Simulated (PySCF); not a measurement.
## NMR shielding calculation of C5H9NO

System: C5H9NO, SMILES C=C(CC)C(N)=O.
Method: GIAO PBE0/pcSseg-1 NMR shielding, non-relativistic, gas phase (PySCF 2.14.0).

The geometry comes from this level: GFN2-xTB. Figures and captions count atoms from 1; the log counts them from 0 in places.

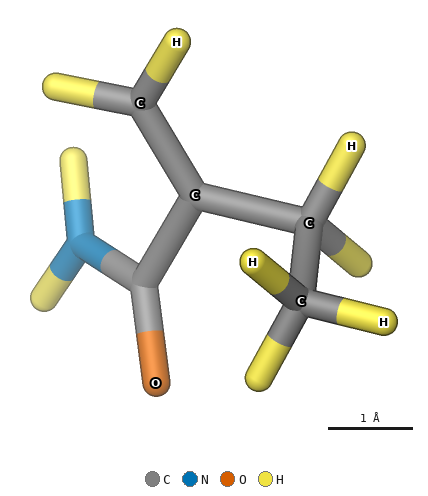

Fig. 1: The input geometry (stick view, seen at a tilt). Bond lengths as drawn: C–C 1.33 to 1.53 Å, C–H 1.08 to 1.09 Å, C–N 1.36 Å, C–O 1.21 Å and H–N 1.00 to 1.01 Å.

Input file
```
{"job": {"kind": "nmr", "xc": "PBE0", "basis": "pcSseg-1"}, "charge": 0, "multiplicity": 1}
C     -0.524601     0.949678     1.335911
C     -0.222770     0.354056     0.189219
C      1.118552     0.495622    -0.472610
C      2.021218    -0.685845    -0.112698
C     -1.175143    -0.584896    -0.483240
N     -2.475714    -0.203236    -0.432875
O     -0.829500    -1.604121    -1.041909
H      0.180099     1.598262     1.830526
H     -1.460805     0.794066     1.846169
H      1.585708     1.429384    -0.153566
H      0.987198     0.520168    -1.555999
H      1.553442    -1.612605    -0.432130
H      2.181747    -0.725760     0.962464
H      2.984049    -0.587370    -0.608377
H     -2.763148     0.661880    -0.014172
H     -3.167930    -0.790339    -0.868123
```

The first line tells a small driver script what to run in PySCF; the rest is the geometry in Å.

Hardware: 1 CPU thread, shared host.

Command:
```bash
OMP_NUM_THREADS=1 python <driver script> task.json out
```

Output
```
coarse grid: 13160 points
cycle   1  E = -325.3062158877  dE =  1.009e+00  |g| = 8.587e-01  |ddm| = 3.523e+00
cycle   2  E = -324.8251326258  dE =  4.811e-01  |g| = 1.768e+00  |ddm| = 2.537e+00
cycle   3  E = -325.4465641585  dE = -6.214e-01  |g| = 2.405e-01  |ddm| = 1.996e+00
cycle   4  E = -325.4586751651  dE = -1.211e-02  |g| = 7.330e-02  |ddm| = 2.329e-01
cycle   5  E = -325.4596696804  dE = -9.945e-04  |g| = 2.297e-02  |ddm| = 5.561e-02
cycle   6  E = -325.4597850716  dE = -1.154e-04  |g| = 6.418e-03  |ddm| = 2.336e-02
cycle   7  E = -325.4597935386  dE = -8.467e-06  |g| = 2.457e-03  |ddm| = 6.583e-03
final grid: 126592 points
cycle   8  E = -325.5094738375  dE = -1.414e-05  |g| = 1.489e-02  |ddm| = 2.949e-02
cycle   9  E = -325.5093635833  dE =  1.103e-04  |g| = 2.817e-02  |ddm| = 3.248e-02
cycle  10  E = -325.5095180659  dE = -1.545e-04  |g| = 2.874e-03  |ddm| = 2.267e-02
cycle  11  E = -325.5095198391  dE = -1.773e-06  |g| = 3.038e-04  |ddm| = 2.393e-03
cycle  12  E = -325.5095198519  dE = -1.276e-08  |g| = 2.024e-04  |ddm| = 3.790e-04
cycle  13  E = -325.5095198619  dE = -1.002e-08  |g| = 4.440e-05  |ddm| = 1.945e-04
cycle  14  E = -325.5095198623  dE = -4.560e-10  |g| = 1.222e-05  |ddm| = 5.222e-05
```

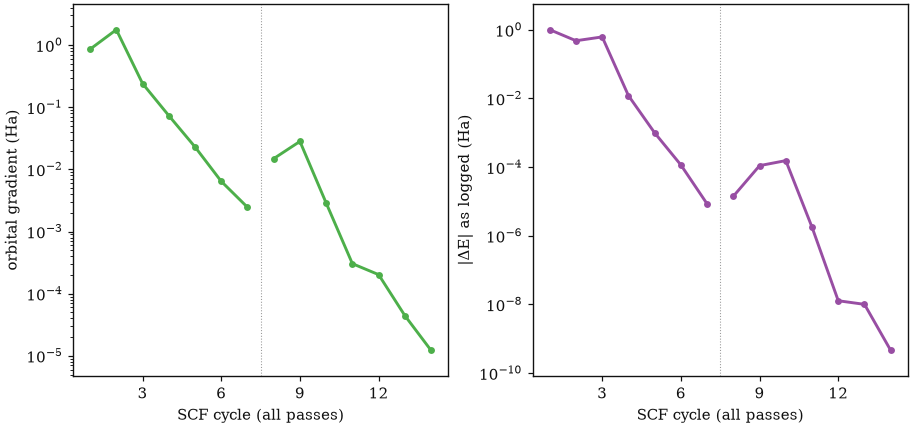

Fig. 2: Convergence of the self-consistent field: orbital gradient and size of the energy change against the SCF cycle. The dotted line marks the change from a coarse to the final integration grid. The first 7 cycles use a coarse grid, the final grid takes over at cycle 8, and the field converges after 14 cycles in all.

```
converged SCF energy = -325.5095198623

GIAO shielding tensors (ppm)
atom      isotropic    diamagn.    paramagn.     s11        s22        s33       span
  0 C       65.603     253.891    -188.288    -42.670     83.862    155.617    198.287
  1 C       27.244     264.048    -236.804    -92.342     25.747    148.326    240.669
  2 C      152.455     245.191     -92.736    138.765    149.467    169.132     30.366
  3 C      166.615     247.299     -80.684    150.050    163.285    186.512     36.462
  4 C       14.543     245.361    -230.819    -74.464     22.701     95.391    169.855
  5 N      153.333     323.481    -170.148     66.780    152.275    240.944    174.163
  6 O      -70.353     402.487    -472.840   -359.224   -192.835    341.000    700.224
  7 H       26.162      32.018      -5.856     23.202     25.092     30.192      6.990
  8 H       26.105      32.317      -6.212     23.064     25.283     29.967      6.902
  9 H       29.637      31.458      -1.820     25.431     28.765     34.715      9.285
 10 H       29.303      30.681      -1.378     26.235     28.307     33.365      7.130
 11 H       29.161      30.142      -0.980     23.613     29.545     34.327     10.714
 12 H       30.885      30.402       0.484     27.097     29.490     36.068      8.971
 13 H       30.542      28.565       1.977     26.545     27.445     37.637     11.092
 14 H       26.472      33.464      -6.992     21.355     26.234     31.828     10.473
 15 H       27.260      30.164      -2.905     23.008     23.540     35.231     12.223
```

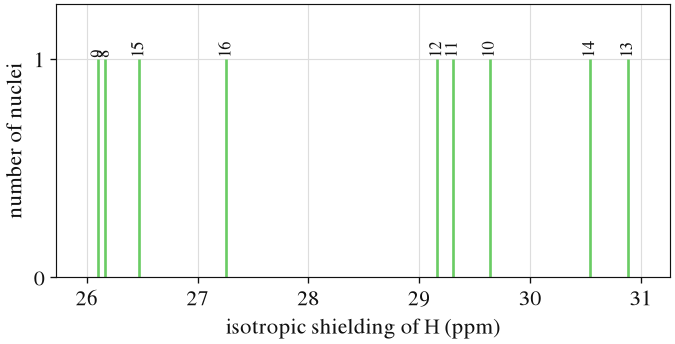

Fig. 3: Isotropic shieldings of the hydrogen nuclei in this fixed geometry, labelled by atom number; shielding grows to the right, so chemical shift grows to the left. The least shielded is H9 (26.1 ppm), the most shielded H13 (30.9 ppm).

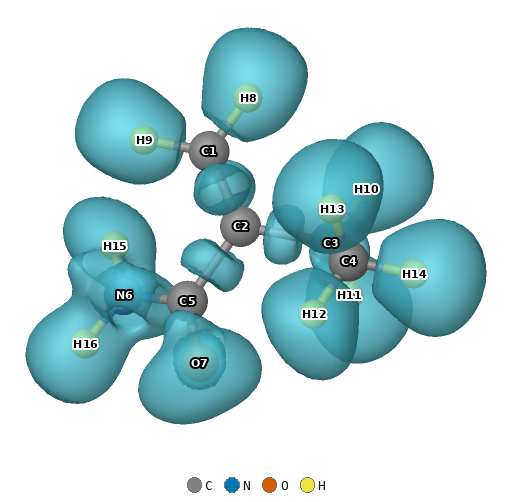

Fig. 4: Isosurface of the electron localisation function at 0.75 (cyan), seen at a tilt. Only the valence region is drawn (cores and ρ < 0.01 e/Å³ removed). Values along the shortest contacts: C–O (1.21 Å): the ELF peaks at about 0.85 between the atoms (a multiple bond by its length, whose ELF region spreads away from the axis). C–C (1.33 Å): the ELF peaks at about 0.95 between the atoms (a double or triple bond).

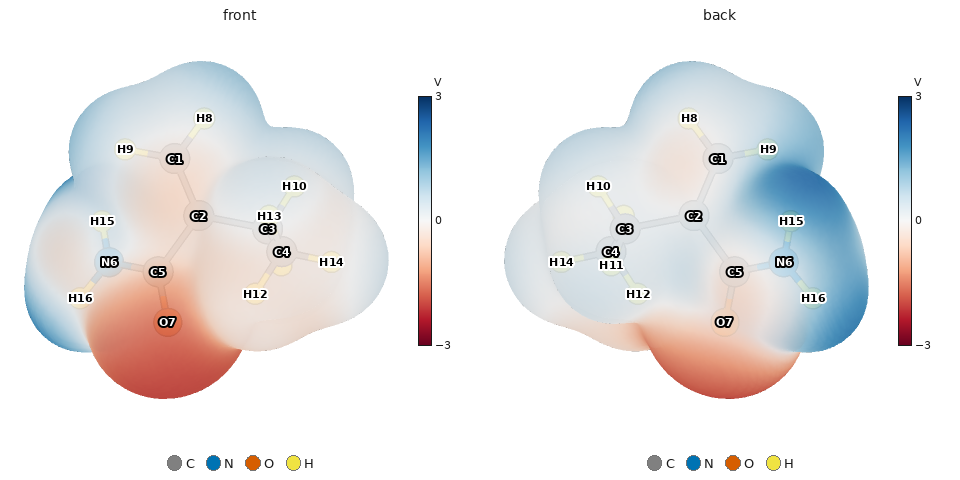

Fig. 5: The molecular electrostatic potential painted on the density surface at 0.002 e/bohr³, seen at a tilt and from behind; the colour scale runs from red (negative) to blue (positive). Its dipole moment is 3.47 D.

Summary

```json
{"quantity": "outcome", "value": "converged"}
{"quantity": "total energy", "value": "−325.509520 hartree"}
{"quantity": "HOMO", "value": "−7.33 eV"}
{"quantity": "LUMO", "value": "−0.72 eV"}
{"quantity": "dipole moment", "value": "3.47 D"}
{"quantity": "isotropic shielding, C", "value": "14.5 to 166.6 ppm"}
{"quantity": "isotropic shielding, N", "value": "153.3 ppm"}
{"quantity": "isotropic shielding, O", "value": "−70.4 ppm"}
{"quantity": "isotropic shielding, H", "value": "26.1 to 30.9 ppm"}
{"quantity": "wall time", "value": "20 s"}
{"quantity": "peak memory", "value": "0.74 GiB"}
```

Hardware used: one thread of Arm Neoverse V2. The machine was shared with other jobs.
